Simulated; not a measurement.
**Single-point calculation, with input and output: Lu2Hg2O**

System: Lu2Hg2O (slab, 5 atoms in the cell).
Method: DFT, PBEsol, plane waves, PAW, no spin polarisation.

Some settings of this run were made unusual or wrong on purpose.

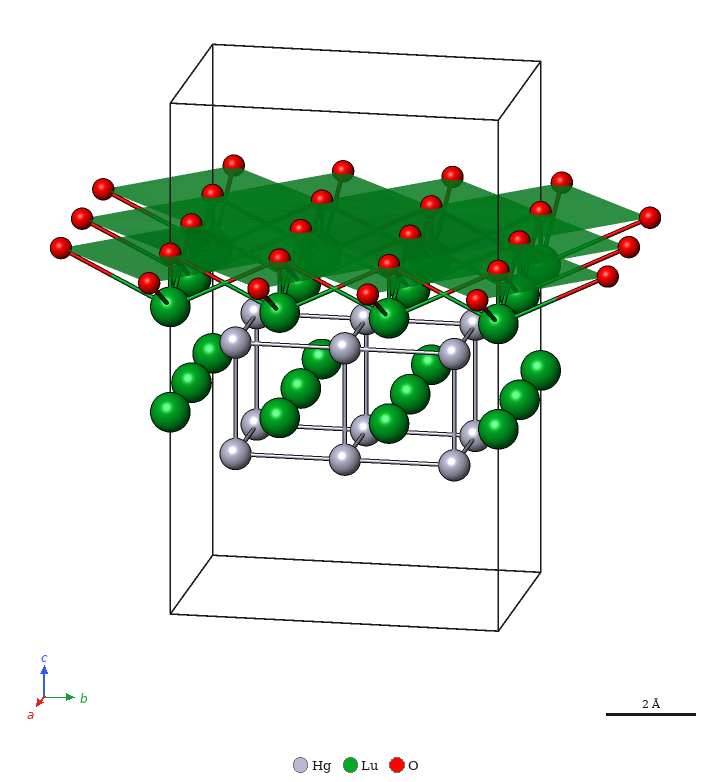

Figure 1. The input geometry (polyhedral view of the 2 × 3 repeat of the cell, with the vacuum cut short, seen slightly off an axis; polyhedra are completed across the faces of the cell).

## Input file
```yaml
crystal:
  lattice:
    - [2.51276652, 0.0, 0.0]
    - [0.0, 2.51276652, 0.0]
    - [0.0, 0.0, 17.06914978]
  atoms:
    - { symbol: Hg, position: [0.5, 0.5, 0.3485820957] }
    - { symbol: Lu, position: [0.0, 0.0, 0.422187593] }
    - { symbol: Hg, position: [0.5, 0.5, 0.5013334686] }
    - { symbol: Lu, position: [0.0, 0.0, 0.5667269924] }
    - { symbol: O, position: [0.0, 0.0, 0.6395485862] }
basis:
  ecutwfc: 420
kpoints:
  mp_grid: { grid: [8, 8, 1] }
hamiltonian:
  xc: pbesol
scf:
  occupations: { method: gaussian, width: 0.1 }
  max_iter: 50
output:
  forces: true
  eigenvalues: true
efield:
  axis: 3
  dipole_correction: true
  ramp_width: 0.04
```

Hardware: 4 threads of Intel Xeon (Granite Rapids), 16 GiB of memory available, shared host.

Launch command:
```bash
dft run input.yaml --threads 4 --pin off --max-ram 10240MiB --backend cpu --events-out ev --progress --plain --runs-dir out
```

## Log
```
Engine: dft, x86_64-unknown-linux-gnu
Pseudopotentials: kind: paw
Pseudopotential: Hg, paw, valence charge 20, recommended cutoff 420 eV (normal), Hg.paw
Pseudopotential: Lu, paw, valence charge 25, recommended cutoff 420 eV (normal), Lu.paw
Pseudopotential: O, paw, valence charge 6, recommended cutoff 420 eV (normal), O.paw
Functional definition: PBEsol
  exchange = pbesol_x
  correlation = pbesol_c
Crystal: 5 atoms, lattice volume = 107.775 Å³
Basis set: ecut = 420 eV, 2097 PW (Γ), exchange–correlation on 36×36×240 points (8 copies of the dense FFT grid, shifted against one another)
Bands: 58, of which v1, the nominal top of the filled ones, is band 48 counted from 1 (47 counted from 0)
Symmetry: 8 space group operations
Space group: P4mm (ITA 99), of the structure as read, at distance tolerance 4.8e-5 Å
k-points: 15 of 64
Non-local potential: Hg, projectors of the file, l = 0: 3, l = 1: 2, l = 2: 2, l = 3: 1
Non-local potential: Lu, projectors of the file, l = 0: 3, l = 1: 2, l = 2: 2, l = 3: 3
Non-local potential: O, projectors of the file, l = 0: 2, l = 1: 2, l = 2: 1
PAW form: soft (Blöchl's): semilocal exchange-correlation on the pseudo side does not see the compensation charge
PAW frozen core: Hg, regenerated for the run's functional, and the local potential with it (the file was generated under x = pbe(κ = 0.804, μ = 0.2195149727645171), c = pbe(β = 0.06672455060314922))
PAW frozen core: Lu, regenerated for the run's functional, and the local potential with it (the file was generated under x = pbe(κ = 0.804, μ = 0.2195149727645171), c = pbe(β = 0.06672455060314922))
PAW frozen core: O, regenerated for the run's functional, and the local potential with it (the file was generated under x = pbe(κ = 0.804, μ = 0.2195149727645171), c = pbe(β = 0.06672455060314922))
PAW one-centre angular grid: Hg, 590 points (default); XC on 64 Gauss nodes
PAW one-centre angular grid: Lu, 590 points (default); XC on 64 Gauss nodes
PAW one-centre angular grid: O, 110 points (default); XC on 64 Gauss nodes
Initial density: superposition of atomic densities (neutral atoms: chi_scale 0, normalization atom), corrected by the library's trained network
Initial wavefunctions: pseudopotential atomic-orbital guess
Functional: x = pbesol(κ = 0.804, μ = 0.12345679012345678), c = pbesol(β = 0.046)
SCF iter   1: F=—  HF=-57071.408923 eV  |F-HF|=—  |Δ(HF+E_count)|=         —  Δρ=1.43e-1  dr2=3.34e2  ethr=1.77e-3  p=0.140 e·Å  D=2.35e-1 V/Å  ΔV_dip=-4.01 eV  dr2_dipole=2.62e1  V_vac-E_F(+/−)=-5.38/-1.47 eV  ⟨swp⟩=9.5  Hψ=5738  notcnv=0  defer=9
efield: sawtooth ramp at fractional position 0.9741 (placed from the atoms, in the widest stretch of the axis that holds none; the zero of the levels goes with the place), width 0.0400; the density the first Hamiltonian is built on has a dipole p = 0.140 e·Å; the dipole correction subtracts the counter field D = 2.35e-1 V/Å, which shifts the + side's vacuum level by -4.01 eV against the − side's; the planar-averaged density in the ramp window peaks in size at 2.5e-3 e/Å³
preconditioner: auto → LDOS  [metal: Δε(μ)=0.097 eV  Ē_g=14.776 eV  σ=0.100 eV  W_gap=0.49  n_scr=34 (ndim 8)  ℏωp=31.2 eV  f_vac=0.547  D(μ)=3.77/eV (n_scr^D=16)  β→1.0]
SCF iter   2: F=—  HF=-57060.784271 eV  |F-HF|=—  |Δ(HF+E_count)|=    1.06e1  Δρ=1.35e-1  dr2=4.07e1  ethr=1.77e-3  p=-0.071 e·Å  D=-1.19e-1 V/Å  ΔV_dip=2.04 eV  dr2_dipole=1.49e1  V_vac-E_F(+/−)=2.77/0.95 eV  ⟨swp⟩=6.9  Hψ=3530  notcnv=0  defer=48
SCF iter   3: F=—  HF=-57058.942059 eV  |F-HF|=—  |Δ(HF+E_count)|=    1.84e0  Δρ=6.83e-2  dr2=1.46e1  ethr=1.77e-3  p=-0.070 e·Å  D=-1.17e-1 V/Å  ΔV_dip=2.00 eV  dr2_dipole=4.76e0  V_vac-E_F(+/−)=3.52/1.62 eV  ⟨swp⟩=6.4  Hψ=3598  notcnv=0  defer=46
SCF iter   4: F=—  HF=-57064.033393 eV  |F-HF|=—  |Δ(HF+E_count)|=    5.09e0  Δρ=7.92e-2  dr2=2.12e2  ethr=1.77e-3  p=0.352 e·Å  D=5.90e-1 V/Å  ΔV_dip=-10.08 eV  dr2_dipole=1.75e2  V_vac-E_F(+/−)=-8.21/1.62 eV  ⟨swp⟩=6.7  Hψ=3075  notcnv=0  defer=45  recentre
SCF iter   5: F=—  HF=-57055.538107 eV  |F-HF|=—  |Δ(HF+E_count)|=    8.50e0  Δρ=2.84e-2  dr2=3.07e0  ethr=1.77e-3  p=-0.075 e·Å  D=-1.25e-1 V/Å  ΔV_dip=2.14 eV  dr2_dipole=9.83e-1  V_vac-E_F(+/−)=3.19/1.22 eV  ⟨swp⟩=6.3  Hψ=2351  notcnv=0  defer=54
SCF iter   6: F=—  HF=-57055.212381 eV  |F-HF|=—  |Δ(HF+E_count)|=   3.26e-1  Δρ=1.49e-2  dr2=2.37e-1  ethr=1.77e-3  p=-0.023 e·Å  D=-3.82e-2 V/Å  ΔV_dip=0.65 eV  dr2_dipole=2.59e-2  V_vac-E_F(+/−)=3.03/2.46 eV  ⟨swp⟩=5.7  Hψ=1917  notcnv=0  defer=62
SCF iter   7: F=—  HF=-57055.172440 eV  |F-HF|=—  |Δ(HF+E_count)|=   3.99e-2  Δρ=6.58e-3  dr2=5.54e-2  ethr=2.46e-4  p=-0.015 e·Å  D=-2.46e-2 V/Å  ΔV_dip=0.42 eV  dr2_dipole=1.62e-3  V_vac-E_F(+/−)=3.37/2.98 eV  ⟨swp⟩=4.7  Hψ=2133  notcnv=0  defer=61
SCF iter   8: F=—  HF=-57055.160701 eV  |F-HF|=—  |Δ(HF+E_count)|=   1.17e-2  Δρ=3.31e-3  dr2=9.53e-3  ethr=5.77e-5  p=0.004 e·Å  D=6.52e-3 V/Å  ΔV_dip=-0.11 eV  dr2_dipole=8.26e-5  V_vac-E_F(+/−)=3.50/3.62 eV  ⟨swp⟩=4.7  Hψ=2344  notcnv=0  defer=60
SCF iter   9: F=—  HF=-57055.158942 eV  |F-HF|=—  |Δ(HF+E_count)|=   1.76e-3  Δρ=9.58e-4  dr2=1.14e-3  ethr=9.93e-6  p=0.009 e·Å  D=1.59e-2 V/Å  ΔV_dip=-0.27 eV  dr2_dipole=4.87e-4  V_vac-E_F(+/−)=3.61/3.88 eV  ⟨swp⟩=3.7  Hψ=1927  notcnv=0  defer=60
SCF iter  10: F=—  HF=-57055.159071 eV  |F-HF|=—  |Δ(HF+E_count)|=   1.30e-4  Δρ=4.89e-4  dr2=7.29e-4  ethr=1.18e-6  p=0.008 e·Å  D=1.30e-2 V/Å  ΔV_dip=-0.22 eV  dr2_dipole=2.92e-5  V_vac-E_F(+/−)=3.67/3.88 eV  ⟨swp⟩=3.0  Hψ=1736  notcnv=0  defer=60
SCF iter  11: F=—  HF=-57055.159025 eV  |F-HF|=—  |Δ(HF+E_count)|=   4.64e-5  Δρ=1.21e-4  dr2=1.50e-4  ethr=7.60e-7  p=0.007 e·Å  D=1.12e-2 V/Å  ΔV_dip=-0.19 eV  dr2_dipole=1.64e-4  V_vac-E_F(+/−)=3.74/3.92 eV  ⟨swp⟩=2.5  Hψ=1231  notcnv=0  defer=60
SCF iter  12: F=—  HF=-57055.158922 eV  |F-HF|=—  |Δ(HF+E_count)|=   1.02e-4  Δρ=1.27e-4  dr2=7.61e-5  ethr=1.57e-7  p=-0.000 e·Å  D=-6.59e-4 V/Å  ΔV_dip=0.01 eV  dr2_dipole=1.60e-5  V_vac-E_F(+/−)=3.94/3.92 eV  ⟨swp⟩=4.1  Hψ=2025  notcnv=0  defer=60
SCF iter  13: F=—  HF=-57055.158856 eV  |F-HF|=—  |Δ(HF+E_count)|=   6.65e-5  Δρ=7.16e-5  dr2=1.24e-5  ethr=7.93e-8  p=-0.000 e·Å  D=-5.58e-4 V/Å  ΔV_dip=0.01 eV  dr2_dipole=5.18e-6  V_vac-E_F(+/−)=3.94/3.93 eV  ⟨swp⟩=3.2  Hψ=1600  notcnv=0  defer=60
SCF iter  14: F=—  HF=-57055.158855 eV  |F-HF|=—  |Δ(HF+E_count)|=   9.71e-7  Δρ=2.78e-5  dr2=1.53e-6  ethr=1.29e-8  p=-0.001 e·Å  D=-1.29e-3 V/Å  ΔV_dip=0.02 eV  dr2_dipole=7.10e-7  V_vac-E_F(+/−)=3.95/3.93 eV  ⟨swp⟩=3.1  Hψ=1720  notcnv=0  defer=60
SCF iter  15: F=—  HF=-57055.158856 eV  |F-HF|=—  |Δ(HF+E_count)|=   1.23e-6  Δρ=9.04e-6  dr2=2.43e-7  ethr=1.60e-9  p=-0.001 e·Å  D=-1.54e-3 V/Å  ΔV_dip=0.03 eV  dr2_dipole=8.54e-8  V_vac-E_F(+/−)=3.95/3.93 eV  ⟨swp⟩=2.9  Hψ=1639  notcnv=0  defer=60
SCF iter  16: F=-57055.158856 eV  HF=-57055.158856 eV  |F-HF|=6.31e-8  |Δ(HF+E_count)|=   1.78e-7  Δρ=3.75e-6  dr2=1.14e-8  ethr=1.04e-10  p=-0.001 e·Å  D=-1.58e-3 V/Å  ΔV_dip=0.03 eV  dr2_dipole=3.09e-10  V_vac-E_F(+/−)=3.95/3.93 eV  ⟨swp⟩=24.9  Hψ=8151  notcnv=0
WARN: efield: at this solve's end the planar-averaged density reaches 1.77e-5 e/Å³ inside the ramp window [0.9155, 0.0727] (bound 1e-5 e/Å³), and -1.69e-5 e/Å³ on another of its planes; by the running means of the window's planes the mean density over a ramp is at most 1.25e-5 e/Å³, which is held to the bound (the quickstart, § The vacuum guard, A window that rings); the window's nearer edge stands 4.71 Å from this solve's nearest atom along the axis. Its work functions, free energy, forces, stress, dipole, levels and responses can be off, and this figure does not tell by how much. A short vacuum, a low `basis.ecutwfc` or `basis.ecutrho_ratio` and negative occupations (`scf.occupations.method`) can put density there. See the manual's quickstart, § The vacuum guard
SCF 1 converged in 16 iterations: F = -57055.158856 eV  dr2 = 1.14e-8
  greatest PAW one-centre occupation: 1.004 electrons in one spin orbital (limit 2), on the Lu atom at site 3 (counted from 0), in its partial waves of l = 1
```

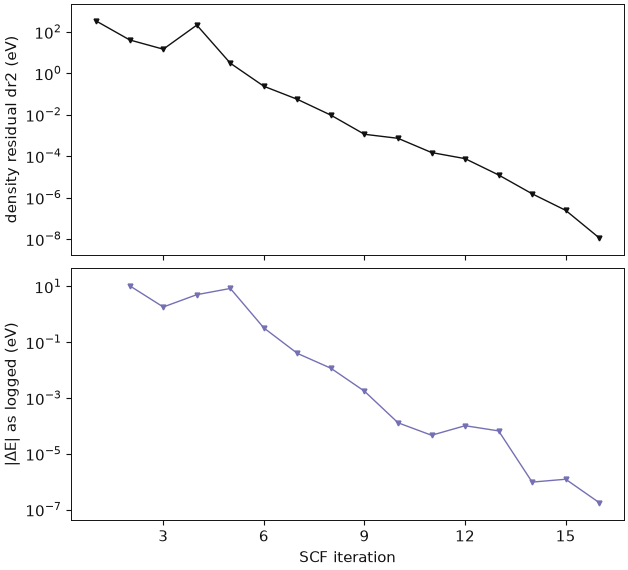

Figure 2. Convergence of the self-consistent field: density residual dr2 and size of the energy change against the SCF iteration. The residual comes down, with one marked jump up, by a factor of about 15, at step 4.

```
SCF converged after 16 iterations
Free energy (F): -57055.158856 eV
Harris-Foulkes:  -57055.158856 eV  (|F-HF|=6.31e-8)
Internal energy: -57055.151415 eV  (E = F + TS)
E sigma→0 (E₀):  -57055.155136 eV
Entropy (-TS):   -0.007441 eV (-1.488 meV/atom)
Fermi energy:    13.908069 eV
Dipole field:    D = -0.001617 V/Å  (p = -0.000963 e·Å, saw-weighted, corrected)
Work function:   Φ+ = 3.9528 eV   Φ− = 3.9251 eV
Levels:          The Fermi level and band energies are counted from a zero that moves with the ramp; work functions are not
Vacuum region:   at the solve's end the planar-averaged density reaches 1.77e-5 e/Å³ inside the ramp window [0.9155, 0.0727] (bound 1e-5 e/Å³), and -1.69e-5 e/Å³ on another of its planes; by the running means of the window's planes the mean density over a ramp is at most 1.25e-5 e/Å³, which is held to the bound (the quickstart, § The vacuum guard, A window that rings)
--- Per-component energies (eV) ---
  E_band       = -1095.405843
  E_kinetic    = 2476.759700
  E_local      = -183970.499522  (includes V_loc(G=0)·N_el)
  E_nonlocal   = 1423.176290
  E_hartree    = 90278.111447
  E_xc         = -1016.729224
  E_vxc        = -1228.635177  (∫ρ·V_xc dr)
  E_paw        = -34330.090060  (= ΣΔE_a)
  E_vpaw       = -352.401968  (= ΣTr[D̂ρ^β])
  E_aug_tail   = 0.004567  (compensation charges beyond the density's cutoff)
  E_efield     = 0.000001  (sawtooth field / dipole correction)
  E_vefield    = -0.051647  (∫n·V_field dr)
  E_ewald      = 68081.038460
  E_core_change = 3.076926  (= ΣΔE_core)
  E_smearing   = -0.007441  (= −TS)
  E_closure    = -0.000000  (closes the sum)
  Σ components = -57055.158856   (vs F -57055.158856, Δ=0.00e0)
--- Forces (eV/Å), atoms counted from 1 ---
  atom   1  Hg    -0.00000000     0.00000000   -32.67724632
  atom   2  Lu     0.00000000    -0.00000000     1.05055485
  atom   3  Hg    -0.00000000    -0.00000000    -5.76046047
  atom   4  Lu    -0.00000000    -0.00000000   -39.87933519
  atom   5  O      0.00000000     0.00000000    77.26653152
  max |Σ_I F_I| component: 4.44e-5 eV/Å
--- Band table (eV; the first three rows and the last of 15) ---
  k-point 0: bands = ["-106.4096", "-104.6502", "-55.3023", "-55.1219", "-55.1219", "-53.2705", "-53.1076", "-53.1076", "-45.6118", "-43.6427", "-23.3957", "-16.2089", "-14.0507", "-14.0507", "-13.6647", "-13.6647", "-4.8114", "-4.5611", "-1.5339", "-1.4978", "0.9194", "0.9813", "1.3329", "1.3329", "1.7140", "3.9667", "3.9667", "4.0738", "5.0996", "5.0996", "5.3330", "5.9234", "7.3997", "7.9398", "7.9563", "7.9769", "7.9769", "8.0269", "8.2236", "8.2236", "8.4223", "8.4223", "8.7293", "9.0091", "9.0470", "9.0470", "9.6730", "11.6453", "12.9181", "16.8647", "17.2343", "17.2343", "17.3678", "18.2101", "19.0940", "20.1342", "21.8491", "22.3817"]
  k-point 1: bands = ["-106.4055", "-104.6466", "-55.2855", "-55.2100", "-55.1139", "-53.2653", "-53.1738", "-53.1015", "-45.5440", "-43.5820", "-23.2965", "-16.1306", "-14.6372", "-14.5134", "-13.9800", "-13.6593", "-4.4530", "-4.0914", "-1.3917", "-1.0271", "0.6448", "0.6607", "1.1919", "1.1999", "2.4557", "3.5355", "3.7515", "4.1981", "4.3240", "5.0984", "5.5316", "6.6268", "7.4572", "7.8058", "7.8564", "8.0112", "8.0926", "8.1175", "8.2047", "8.2568", "8.3639", "8.4697", "8.6193", "8.7145", "9.3080", "9.7854", "10.8228", "11.6994", "13.4976", "15.2398", "17.3124", "17.6493", "17.7946", "19.2529", "19.3821", "20.6778", "21.1205", "21.6130"]
  k-point 2: bands = ["-106.3956", "-104.6381", "-55.4392", "-55.2228", "-55.0946", "-53.3726", "-53.2107", "-53.0866", "-45.3856", "-43.4298", "-23.0549", "-16.4507", "-16.0197", "-15.5390", "-13.9379", "-13.5123", "-4.0309", "-2.8475", "-1.2198", "-0.2533", "0.1199", "0.2365", "0.7151", "1.9321", "2.9051", "3.0368", "3.1105", "3.9530", "4.7218", "5.0845", "5.7601", "6.7994", "7.5463", "7.7221", "7.7244", "7.9415", "8.1062", "8.1296", "8.2641", "8.3285", "8.4151", "8.5375", "8.6412", "9.2175", "9.6315", "9.9659", "12.2384", "13.6161", "14.1199", "15.1529", "17.7956", "17.8699", "18.7970", "19.5067", "19.8721", "20.2018", "20.6339", "21.8011"]
  k-point 14: bands = ["-106.3570", "-104.6029", "-55.5634", "-55.5634", "-55.0800", "-53.5056", "-53.5056", "-53.1197", "-44.9671", "-42.8774", "-22.7479", "-17.6574", "-17.6574", "-17.0325", "-17.0325", "-15.3211", "-3.0680", "-1.5780", "-0.5425", "-0.5425", "1.0006", "2.0851", "2.0851", "2.8504", "3.4088", "4.3349", "4.4180", "4.4180", "6.7033", "6.7580", "6.8294", "7.1295", "7.1295", "7.7056", "7.7900", "7.9799", "7.9799", "8.0624", "8.0624", "8.1501", "8.1501", "8.2195", "8.3340", "8.4510", "9.1955", "11.6263", "11.6263", "12.5427", "16.1134", "16.1134", "19.6939", "20.5221", "22.3965", "23.8017", "24.5358", "24.5358", "26.3434", "26.9490"]
```

## What the run reported

- outcome: converged
- electrons treated: 96
- free energy: −57055.1589 eV
- Fermi energy: 13.908 eV
- gap on the k-point mesh: none (metallic)
- largest force (length of the vector): 77.267 eV/Å
- wall time: 3.1 s (CPU time 11 s)
- peak memory: 0.51 GiB

The input was spoiled on purpose: a lattice far too small (`crystal.lattice`). The atoms are squeezed together and the pressure is enormous. The run converged all the same; its numbers are those of the faulty input and shouldn't be used. Notes on the run: the density in the vacuum is higher than it should be, so vacuum levels may be off.
